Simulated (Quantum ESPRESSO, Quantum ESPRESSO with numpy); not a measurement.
# Band extrema and thermoelectric coefficients of MgCdS2 (invented, alpha-NaFeO2 type), part 7 of 7

Aim: where do the bands of MgCdS2 (invented, alpha-NaFeO2 type) have their extrema, how heavy are electrons and holes, and what Seebeck coefficient follows?

Quantum ESPRESSO 7.5; DFT PBEsol, scalar-relativistic, plane waves, GBRV ultrasoft pseudopotentials.

So far. Step 6 (Bands along a path): The path shows an indirect gap of 1.32 eV (valence top at T, conduction bottom at F). The least direct gap is 1.49 eV. Step 8 (Effective masses): The refined gap is 1.321 eV, 141 meV under the value on the ground-state mesh, which misses an extremum.

**9. Boltzmann transport at constant relaxation time (continued)**

Rigid bands, constant relaxation time; rows that the mesh does not resolve are left out; y agrees with x. Transport, by row, the first 40 of 48 rows:

| T (K) | doping (cm^-3, + holes) | mu - E_VBM (eV) | S x (uV/K) | S z (uV/K) | sigma/tau x (1/(Ω m s)) | sigma/tau z (1/(Ω m s)) | kappa_e/tau x (W/(m K s)) | kappa_e/tau z (W/(m K s)) | S² sigma/tau x (W/(m K² s)) | S² sigma/tau z (W/(m K² s)) | R_H, B along z (cm³/C) | Lorenz number (1e-8 V²/K²) | conductivity mass (m_e) | minority/majority carriers | mean S with tau ~ 1/DOS (uV/K) |
| --- | --- | --- | --- | --- | --- | --- | --- | --- | --- | --- | --- | --- | --- | --- | --- |
| 300 | -1.00e21 | 1.843 | -19.6 | -20.3 | 7.54e19 | 8.35e19 | 5.50e14 | 6.06e14 | 2.91e10 | 3.45e10 | -0.00612 | 2.43 | 0.361 | 3.10e-32 | -9.3 |
| 300 | -3.00e20 | 1.567 | -42.9 | -43 | 2.56e19 | 2.81e19 | 1.81e14 | 1.99e14 | 4.72e10 | 5.21e10 | -0.0204 | 2.35 | 0.32 | 4.30e-27 | -25 |
| 300 | -1.00e20 | 1.439 | -83.8 | -84 | 9.02e18 | 9.86e18 | 5.97e13 | 6.52e13 | 6.33e10 | 6.96e10 | -0.0611 | 2.21 | 0.303 | 1.90e-24 | -56.1 |
| 300 | -3.00e19 | 1.364 | -156.3 | -156.4 | 2.78e18 | 3.04e18 | 1.67e13 | 1.83e13 | 6.79e10 | 7.43e10 | -0.204 | 2.01 | 0.295 | 1.10e-22 | -117.1 |
| 300 | -1.00e19 | 1.322 | -239.5 | -239.6 | 9.36e17 | 1.02e18 | 5.36e12 | 5.85e12 | 5.37e10 | 5.86e10 | -0.611 | 1.91 | 0.292 | 1.70e-21 | -194.6 |
| 300 | -3.00e18 | 1.286 | -338.8 | -339 | 2.82e17 | 3.07e17 | 1.58e12 | 1.72e12 | 3.24e10 | 3.53e10 | -2.04 | 1.87 | 0.291 | 2.30e-20 | -291.4 |
| 300 | -1.00e18 | 1.256 | -432.2 | -432.4 | 9.41e16 | 1.03e17 | 5.23e11 | 5.71e11 | 1.76e10 | 1.92e10 | -6.11 | 1.85 | 0.291 | 2.20e-19 | -384 |
| 300 | -1.00e17 | 1.196 | -630 | -630.2 | 9.42e15 | 1.03e16 | 5.22e10 | 5.69e10 | 3.74e9 | 4.08e9 | -61.1 | 1.85 | 0.291 | 2.20e-17 | -581.5 |
| 300 | 1.00e17 | 0.2049 | 925.9 | 930.6 | 2.48e15 | 3.40e15 | 1.38e10 | 1.98e10 | 2.13e9 | 2.94e9 | 74.3 | 1.89 | 1.01 | 2.30e-17 | 884.8 |
| 300 | 1.00e18 | 0.1453 | 727.5 | 732.1 | 2.48e16 | 3.40e16 | 1.38e11 | 1.98e11 | 1.31e10 | 1.82e10 | 7.43 | 1.89 | 1.01 | 2.30e-19 | 686.4 |
| 300 | 3.00e18 | 0.1168 | 632.8 | 637.5 | 7.45e16 | 1.02e17 | 4.13e11 | 5.96e11 | 2.98e10 | 4.15e10 | 2.48 | 1.89 | 1.01 | 2.50e-20 | 591.8 |
| 300 | 1.00e19 | 0.0855 | 529.1 | 533.7 | 2.49e17 | 3.41e17 | 1.38e12 | 1.99e12 | 6.97e10 | 9.72e10 | 0.74 | 1.89 | 1.01 | 2.20e-21 | 488.2 |
| 300 | 3.00e19 | 0.0564 | 434.4 | 439 | 7.52e17 | 1.03e18 | 4.17e12 | 6.02e12 | 1.42e11 | 1.99e11 | 0.245 | 1.89 | 1 | 2.40e-22 | 394 |
| 300 | 1.00e20 | 0.023 | 330.7 | 335.1 | 2.56e18 | 3.51e18 | 1.42e13 | 2.06e13 | 2.80e11 | 3.95e11 | 0.0714 | 1.89 | 0.98 | 2.00e-23 | 291.9 |
| 300 | 3.00e20 | -0.0118 | 236.8 | 241.1 | 8.04e18 | 1.11e19 | 4.48e13 | 6.59e13 | 4.51e11 | 6.45e11 | 0.0223 | 1.91 | 0.933 | 1.70e-24 | 201.4 |
| 300 | 1.00e21 | -0.0642 | 138.4 | 145.1 | 2.93e19 | 4.09e19 | 1.70e14 | 2.55e14 | 5.62e11 | 8.61e11 | 0.00583 | 1.99 | 0.85 | 6.80e-26 | 109.8 |
| 600 | -1.00e21 | 1.838 | -40 | -40.6 | 7.50e19 | 8.30e19 | 1.06e15 | 1.18e15 | 1.20e11 | 1.37e11 | -0.00611 | 2.36 | 0.363 | 2.90e-16 | -19 |
| 600 | -3.00e20 | 1.558 | -82.7 | -83 | 2.53e19 | 2.78e19 | 3.33e14 | 3.66e14 | 1.73e11 | 1.91e11 | -0.0204 | 2.19 | 0.324 | 2.20e-13 | -51.9 |
| 600 | -1.00e20 | 1.42 | -146.7 | -147 | 8.83e18 | 9.67e18 | 1.07e14 | 1.17e14 | 1.90e11 | 2.09e11 | -0.0612 | 2.02 | 0.309 | 9.50e-12 | -107.4 |
| 600 | -3.00e19 | 1.326 | -236.5 | -236.8 | 2.70e18 | 2.96e18 | 3.08e13 | 3.37e13 | 1.51e11 | 1.66e11 | -0.204 | 1.9 | 0.303 | 2.00e-10 | -191 |
| 600 | -1.00e19 | 1.259 | -326.7 | -327.1 | 9.07e17 | 9.91e17 | 1.01e13 | 1.11e13 | 9.68e10 | 1.06e11 | -0.612 | 1.86 | 0.301 | 2.10e-9 | -278.8 |
| 600 | -3.00e18 | 1.194 | -428.9 | -429.2 | 2.73e17 | 2.98e17 | 3.01e12 | 3.30e12 | 5.01e10 | 5.49e10 | -2.04 | 1.84 | 0.301 | 2.50e-8 | -380 |
| 600 | -1.00e18 | 1.136 | -523.1 | -523.4 | 9.09e16 | 9.94e16 | 1.00e12 | 1.10e12 | 2.49e10 | 2.72e10 | -6.12 | 1.84 | 0.301 | 2.30e-7 | -474 |
| 600 | -1.00e17 | 1.016 | -721.3 | -721.6 | 9.10e15 | 9.94e15 | 1.00e11 | 1.10e11 | 4.73e9 | 5.18e9 | -61.2 | 1.84 | 0.301 | 2.30e-5 | -672 |
| 600 | 1.00e17 | 0.4647 | 995.5 | 1004 | 2.78e15 | 4.02e15 | 2.80e10 | 4.14e10 | 2.75e9 | 4.05e9 | 58.4 | 1.7 | 0.883 | 2.30e-5 | 954.4 |
| 600 | 1.00e18 | 0.3457 | 797.3 | 805.6 | 2.78e16 | 4.02e16 | 2.71e11 | 4.04e11 | 1.76e10 | 2.61e10 | 5.84 | 1.65 | 0.883 | 2.30e-7 | 760.2 |
| 600 | 3.00e18 | 0.2888 | 702.6 | 710.9 | 8.32e16 | 1.21e17 | 8.13e11 | 1.21e12 | 4.11e10 | 6.10e10 | 1.95 | 1.65 | 0.883 | 2.60e-8 | 665.5 |
| 600 | 1.00e19 | 0.2264 | 598.9 | 607.2 | 2.78e17 | 4.02e17 | 2.71e12 | 4.05e12 | 9.96e10 | 1.48e11 | 0.584 | 1.65 | 0.883 | 2.30e-9 | 561.8 |
| 600 | 3.00e19 | 0.1692 | 504.2 | 512.5 | 8.33e17 | 1.21e18 | 8.15e12 | 1.22e13 | 2.12e11 | 3.18e11 | 0.194 | 1.65 | 0.882 | 2.60e-10 | 467.3 |
| 600 | 1.00e20 | 0.1054 | 400.6 | 408.9 | 2.79e18 | 4.05e18 | 2.73e13 | 4.08e13 | 4.47e11 | 6.77e11 | 0.0579 | 1.65 | 0.879 | 2.20e-11 | 364 |
| 600 | 3.00e20 | 0.0442 | 306.3 | 314.6 | 8.42e18 | 1.23e19 | 8.33e13 | 1.24e14 | 7.90e11 | 1.22e12 | 0.019 | 1.66 | 0.871 | 2.30e-12 | 270.7 |
| 600 | 1.00e21 | -0.0331 | 204.7 | 212.8 | 2.84e19 | 4.21e19 | 2.90e14 | 4.29e14 | 1.19e12 | 1.91e12 | 0.00543 | 1.7 | 0.856 | 1.50e-13 | 171.9 |
| 900 | -1.00e21 | 1.829 | -59.7 | -60.6 | 7.43e19 | 8.22e19 | 1.53e15 | 1.70e15 | 2.64e11 | 3.01e11 | -0.00611 | 2.29 | 0.366 | 8.60e-11 | -29.6 |
| 900 | -3.00e20 | 1.542 | -116.9 | -117.4 | 2.48e19 | 2.73e19 | 4.63e14 | 5.11e14 | 3.39e11 | 3.76e11 | -0.0204 | 2.08 | 0.33 | 1.20e-8 | -77.8 |
| 900 | -1.00e20 | 1.388 | -191.8 | -192.3 | 8.61e18 | 9.44e18 | 1.50e14 | 1.65e14 | 3.17e11 | 3.49e11 | -0.0613 | 1.93 | 0.317 | 2.50e-7 | -146.7 |
| 900 | -3.00e19 | 1.269 | -287.4 | -287.8 | 2.62e18 | 2.87e18 | 4.39e13 | 4.83e13 | 2.17e11 | 2.38e11 | -0.204 | 1.86 | 0.312 | 3.90e-6 | -238.8 |
| 900 | -1.00e19 | 1.176 | -379.5 | -380 | 8.79e17 | 9.62e17 | 1.46e13 | 1.60e13 | 1.27e11 | 1.39e11 | -0.613 | 1.84 | 0.311 | 3.90e-5 | -329.7 |
| 900 | -3.00e18 | 1.08 | -482.1 | -482.5 | 2.64e17 | 2.89e17 | 4.46e12 | 4.96e12 | 6.14e10 | 6.74e10 | -2.04 | 1.89 | 0.31 | 4.50e-4 | -432.1 |
| 900 | -1.00e18 | 0.9942 | -574.1 | -573.7 | 8.86e16 | 9.70e16 | 1.81e12 | 2.13e12 | 2.92e10 | 3.19e10 | -6.09 | 2.33 | 0.31 | 0.004 | -525.9 |
| 900 | -1.00e17 | 0.836 | -622.8 | -579.5 | 1.24e16 | 1.39e16 | 2.74e12 | 3.95e12 | 4.81e9 | 4.68e9 | -39.8 | 27 | - | 0.24 | -694.7 |

Mean of the diagonal. Table of Seebeck coefficient by p-type doping:

| p-type doping (cm^-3) | 300 K (μV/K) | 600 K (μV/K) | 900 K (μV/K) |
| --- | --- | --- | --- |
| 1.0e17 | 928 | 998 | 240 |
| 1.0e18 | 729 | 800 | 817 |
| 3.0e18 | 634 | 705 | 743 |
| 1.0e19 | 531 | 602 | 641 |
| 3.0e19 | 436 | 507 | 547 |
| 1.0e20 | 332 | 403 | 443 |
| 3.0e20 | 238 | 309 | 349 |
| 1.0e21 | 141 | 207 | 246 |

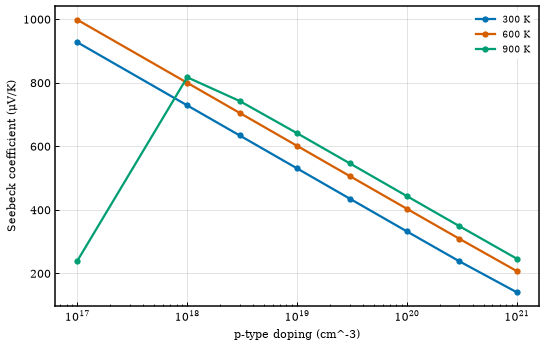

Seebeck coefficient against p-type doping.

Table of density of states by energy, zero at the valence-band maximum; read off at these points:

| energy (eV) | density of states (states/eV/cell) |
| --- | --- |
| -1.48 | 3.59 |
| -1.40 | 3.14 |
| -1.20 | 2.58 |
| -1.00 | 3.50 |
| -0.80 | 3.44 |
| -0.60 | 3.18 |
| -0.40 | 3.01 |
| -0.20 | 3.40 |
| 0.00 | 0.235 |
| 0.20 | 0 |
| 0.40 | 0 |
| 0.60 | 0 |
| 0.80 | 0 |
| 1.00 | 0 |
| 1.20 | 0 |
| 1.40 | 0.0620 |
| 1.60 | 0.152 |
| 1.80 | 0.233 |
| 2.00 | 0.304 |
| 2.20 | 0.435 |
| 2.40 | 0.481 |
| 2.60 | 0.64 |
| 2.80 | 0.907 |

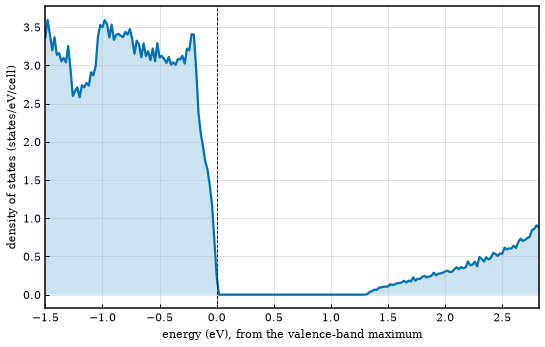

Density of states, plotted against energy.

Settings: bands on 12×12×12 points, 1088 star functions (5 a point), sums on 81×81×81; no shift of the gap.

The thermal density-of-states mass of electrons, 0.63 mₑ, agrees with 0.62 mₑ from the curvature and the valley count.

**10. Summary of results**

| Property | Result |
| --- | --- |
| gap | 1.321 eV, indirect |
| valence-band maximum | T |
| conduction-band minimum | F |
| electron masses (mₑ) | 0.218, 0.251, 0.489 |
| electron valleys | 3 |
| hole masses along [100], from the top branch down (mₑ) | 7.01, 0.271 |
| hole masses along [001], from the top branch down (mₑ) | 2.27, 2.27 |
| Seebeck coefficient at 300 K, n-type 1e19 cm⁻³ (x, y, z) | -240, -240, -240 µV/K |
| Seebeck coefficient at 300 K, p-type 1e19 cm⁻³ (x, y, z) | 529, 529, 534 µV/K |

**Reading.** MgCdS2 (invented, alpha-NaFeO2 type) has an indirect gap of 1.32 eV at this level, from T to F, with conductivity masses of 0.28 mₑ (from the curvature) for electrons and 1.0 mₑ (thermal average) for holes. The conduction valley is anisotropic: its heaviest mass is 2.2 times its lightest. The valence top is 2-fold degenerate, so holes have several branches whose masses depend on direction. At 1e20 cm⁻³ and 300 K the power factor over τ is larger for holes, by a factor of 4.9; equal relaxation times are assumed, which favours heavy bands. At low doping and high temperature, carriers excited across this gap cut the Seebeck coefficient and raise the Lorenz number. Between 1e17 and 1e18 cm⁻³ the Seebeck coefficient of holes falls by 198 µV/K, the (k/e) ln 10 = 198 µV/K a decade of a non-degenerate gas. Semilocal functionals usually give gaps that are too small, and light masses that are too light along with them. Spin–orbit coupling is left out, which can shift and split bands of the heavier elements. The structure was built on a prototype and is not known to exist; its stability against other structures was not tested.

Wall times in the study that this comes from, which may hold more runs than are used here (Quantum ESPRESSO's pw.x, PBEsol, MgCdS2, 4 atoms, cutoff 45 Ry), all on 4 MPI ranks of Arm Neoverse V1, shared host:

| run | k-mesh | dense mesh | runs | wall time |
| --- | --- | --- | --- | --- |
| SCF | 6×6×6 | – | 1 | 29 s |
| cell relaxation | 9×9×9 | – | 1 | 12 min |
| SCF | 9×9×9 | – | 1 | 1.8 min |
| states at fixed density | 12×12×12 | 12×12×12 | 1 | 2.9 min |
| bands at fixed density | – | – | 3 | 20 s to 3.2 min each |

Each time is that of one step. Some steps read the files of earlier runs, which need not all be listed here.

[Hosts, paths, dates, database ids (printed as entryN), source tags and the programs' standing remarks are cut or masked in the printed files.]
